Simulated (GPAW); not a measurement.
# Quasiparticle gap of TlSe (GaSe-type monolayer) in GPAW, part 2 of 2

How does a plane-wave GW calculation on TlSe (GaSe-type monolayer) run from the first input to the gap?

GPAW 26.7.0; LDA and many-body steps on it, plane waves. Known limits of the many-body steps: not at the basis limit; no spin-orbit coupling.

So far. Step 3 (Ground state): The gap is indirect, with the least direct gap 0.07 eV higher. Step 4 (Empty states on the mesh, 6×6×1 mesh, 250 bands): On this mesh the gap is 0.876 eV.

## 5. Screening and self-energy, 6×6×1 mesh, 111 bands, screening to 36 eV

Now the one-shot GW correction: screening in the RPA, then the self-energy of the levels asked for.

This step: G0W0 on LDA, plane waves, PAW.

Input file run.py:

```python
import json
import numpy as np
from gpaw.mpi import world
from gpaw.response.g0w0 import G0W0

gw = G0W0('full.gpw',
    filename='gw',
    kpts=[0, 1],
    bands=(17, 21),
    ecut=36,
    nbands=111,
    truncation='2D',
    integrate_gamma='sphere',
    q0_correction=True,
    frequencies={'type': 'nonlinear', 'domega0': 0.15, 'omega2': 15.0},
    eta=0.1,
    nblocksmax=True)
gw.calculate()
res = {mode: {k: v for k, v in r.items() if k != 'sigma_eskwn'}
       for mode, r in gw.all_results.items()}

if world.rank == 0:
    with open('result.json', 'w') as f:
        json.dump(res, f, default=lambda x: x.tolist())
```

Command:

```sh
mpirun -n 8 gpaw python run.py
```

Numbers of over 12 decimals in the logs are rounded to 6 here.

Log:

```text
Using integrator: PointIntegrator
NonLinearFrequencyDescriptor(from 0.000 to 45.938 eV, 136 points)
Nonperiodic BCs:  [False False  True]
Using integrator: PointIntegrator
NonLinearFrequencyDescriptor(from 0.000 to 45.938 eV, 136 points)
Nonperiodic BCs:  [False False  True]
Applying analytical 2D correction to W:
    Evaluating Gamma point contribution to W on a 25x25x1 grid
  ___  _ _ _
 |   || | | |
 | | || | | |
 |__ ||_____|
 |___|

BZ k-points: Symmetries present (total): 12

  [... matrices ...]
36 k-points: 6 x 6 x 1 Monkhorst-Pack grid + [1/12,1/12,0.000000]
7 k-points in the irreducible part of the Brillouin zone
       k-points in crystal coordinates                weights
   0:     0.00000000    0.00000000    0.00000000          1/36
   1:     0.16666667    0.00000000    0.00000000          6/36
   2:     0.33333333   -0.16666667    0.00000000          6/36
   3:     0.33333333    0.00000000    0.00000000          6/36
   4:     0.33333333    0.33333333    0.00000000          2/36
   5:     0.50000000    0.33333333    0.00000000         12/36
   6:     0.50000000    0.50000000    0.00000000          3/36

Distributing spins, k-points and bands (1 x 2 x 4) over 1 process
Number of blocks: 8

Quasi particle states:
k-points (IBZ indices): [0, 1]
Band range: (17, 21)
  [... matrices ...]
Computational parameters:
Plane wave cut-off: 36 eV
Number of bands: 111
Coulomb cutoff: 2D
Broadening: 0.1 eV

fxc modes: GW
Kernel: RPA
Using full-frequency real axis integration
Summing all q:

Calculating screened Coulomb potential
2D Coulomb truncation
NonLinearFrequencyDescriptor(from 0.000 to 45.938 eV, 136 points)
Removing empty qpoint cache files...

Calculating chi0 body with:
    Ground state adapter containing:
    Number of spins: 1
    Number of kpoints: 36
    Number of irreducible kpoints: 7
    Number of completely occupied states: 19
    Number of partially occupied states: 19
    Occupied states memory: 9.27734375 M / cpu

    Linear response parametrization:
    q_c: [1.3877787807814457e-17, 1.3877787807814457e-17, 0.0]
    Number of frequency points: 136
    Planewave cutoff: 36.0
    Number of bands: 111
    Number of planewaves: 93
    Broadening (eta): 0.1
    comm.size: 8
    kncomm.size: 1
    blockcomm.size: 8

    Memory estimate of potentially large arrays:
        chi0_wGG: 2.243546 M / cpu
Integrating chi0 body.

Symmetries of q_c:
    Direct symmetries (Uq -> q): 12
    Indirect symmetries (TUq -> q): 12
In total 24 allowed symmetries.

  [... matrices ...]
7 groups of equivalent kpoints. 80.555556% reduction.

Integral kind: spectral function
Integrating chi0 head and wings.

Symmetries of q_c:
    Direct symmetries (Uq -> q): 12
    Indirect symmetries (TUq -> q): 12
In total 24 allowed symmetries.

  [... matrices ...]
7 groups of equivalent kpoints. 80.555556% reduction.

Integral kind: spectral function wings

Calculating chi0 body with:
    Ground state adapter containing:
    Number of spins: 1
    Number of kpoints: 36
    Number of irreducible kpoints: 7
    Number of completely occupied states: 19
    Number of partially occupied states: 19
[... the further q-points ...]

Results:
f:      Occupation numbers
eps:     KS-eigenvalues [eV]
vxc:     KS vxc [eV]
exx:     Exact exchange [eV]
sigma:   Self-energies [eV]
dsigma:  Self-energy derivatives
Z:       Renormalization factors
qp:      QP-energies [eV]

k-point 0 (0): (0.000, 0.000, 0.000)                GW
band       f     eps     vxc     exx   sigma  dsigma       Z      qp
                                                                   GW
  17   1.000  -1.042 -16.516 -18.291   2.023  -0.405   0.712  -0.866
  18   1.000  -0.909 -14.151 -15.692   1.512  -0.396   0.716  -0.931
  19   0.000   0.038 -14.432 -11.557  -1.445  -0.356   0.737   1.093
  20   0.000   1.587 -12.948  -8.901  -2.549  -0.324   0.755   2.718

k-point 1 (1): (0.167, 0.000, 0.000)                GW
band       f     eps     vxc     exx   sigma  dsigma       Z      qp
                                                                   GW
  17   1.000  -1.317 -16.215 -18.120   2.097  -0.410   0.709  -1.180
  18   1.000  -0.838 -14.496 -16.031   1.569  -0.384   0.723  -0.814
  19   0.000   0.920 -15.758 -12.378  -1.679  -0.373   0.729   2.160
  20   0.000   2.414 -12.899  -8.640  -2.752  -0.345   0.744   3.534
```

Elapsed: 57 s, on 8 MPI ranks of Arm Neoverse N1, shared host; peak memory 2.9 GiB.

Numbers from this step:

```
G0W0 gap on the points computed              : 1.907 eV
least direct G0W0 gap on the computed points : 1.958 eV
Z at the valence top                         : 0.7225
Z at the conduction bottom                   : 0.7372
starting gap on the mesh                     : 0.8763 eV
k of the valence top                         : 0.1667, 0, 0
k of the conduction bottom                   : 0, 0, 0
```

The gap on the mesh goes from 0.88 eV to 1.91 eV, a correction of +1.03 eV.

Limits: finite bands, cutoff and mesh; no spin-orbit coupling. v1 is the top filled band, c1 the lowest empty one. The levels before and after the correction (eV, zero at the valence-band top of each column):

```tsv
	conduction bottom	valence top
Kohn-Sham	0.88	0.00
G0W0	1.91	0.00
```

```tsv
	level	energy (eV)
Kohn-Sham	Γ v2	-0.204
Kohn-Sham	Γ v1	-0.071
Kohn-Sham	Γ c1	0.876
Kohn-Sham	Γ c2	2.425
Kohn-Sham	(0.167 0 0) v2	-0.479
Kohn-Sham	(0.167 0 0) v1	0.000
Kohn-Sham	(0.167 0 0) c1	1.758
Kohn-Sham	(0.167 0 0) c2	3.252
G0W0	Γ v2	-0.052
G0W0	Γ v1	-0.117
G0W0	Γ c1	1.907
G0W0	Γ c2	3.532
G0W0	(0.167 0 0) v2	-0.367
G0W0	(0.167 0 0) v1	0.000
G0W0	(0.167 0 0) c1	2.974
G0W0	(0.167 0 0) c2	4.348
```

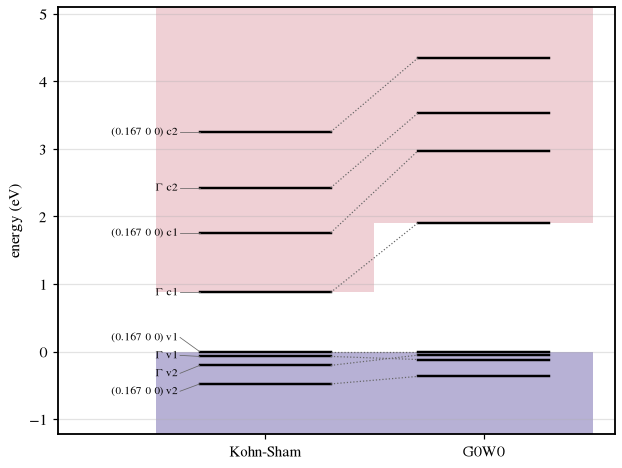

Levels before and after the correction. Shaded: valence and conduction bands.

## 6. Where the time went

Times are wall times on 8 MPI ranks of Arm Neoverse N1, shared host, good to a factor of about two.

```tsv
step	time	share	memory (GiB)
relaxation	2.4 min	44 %	2.1
ground state	11 s	3 %	1.4
empty states on the mesh	2 min	36 %	1.8
screening and self-energy	57 s	17 %	2.9
```

## 7. What came out

| Item | Value |
| --- | --- |
| LDA gap | 0.87 eV, indirect |
| G0W0 gap on the mesh | 1.91 eV |
| GW settings | 6×6×1 mesh, 111 bands, screening to 36 eV, full frequency, Hilbert transform |
| known limits | not at the basis limit; no spin-orbit coupling |

G0W0 moves the gap on the mesh from 0.88 eV to 1.91 eV (+1.03 eV), with Z of 0.72 and 0.74 at the edges. Only 2 of the mesh's irreducible points were corrected, so a valley elsewhere could overtake. Bands and cutoff are finite, so the gap is not at the basis limit. The miss can reach some tenths of an eV and take either sign; the mesh is an error of its own. These stock PAW sets were not made for GW; the filled d or f shell of Se lies in the frozen core, which bears on start and correction. In the G0W0 run levels were corrected at 2 k points alone, so a gap called «on the mesh» is the least over those, and an edge elsewhere would be missed. Mesh or cutoff lie under what a gap needs, so these runs test behaviour and cost; their gaps are not to be quoted. Where an edge is built on 6p states of lead, bismuth or thallium, scalar-relativistic gaps usually stand too wide, by a few tenths to over one eV. The many-body steps are scalar-relativistic: spin-orbit coupling is not in them.

[Paths, hosts, dates, memory and timing lines, banners, echoed tables and standing remarks are left out of the program output.]

[Logs are printed without paths, hosts, clocks, repeated set-up lines and the standing remarks that a program may print on its own settings, such as how far it seeks lower states.]

[Runs of the session that timed out or met a known fault of the program may be left out.]

[Hosts, paths, dates, database ids (printed as entryN), source tags and the programs' standing remarks are cut or masked in the printed files.]
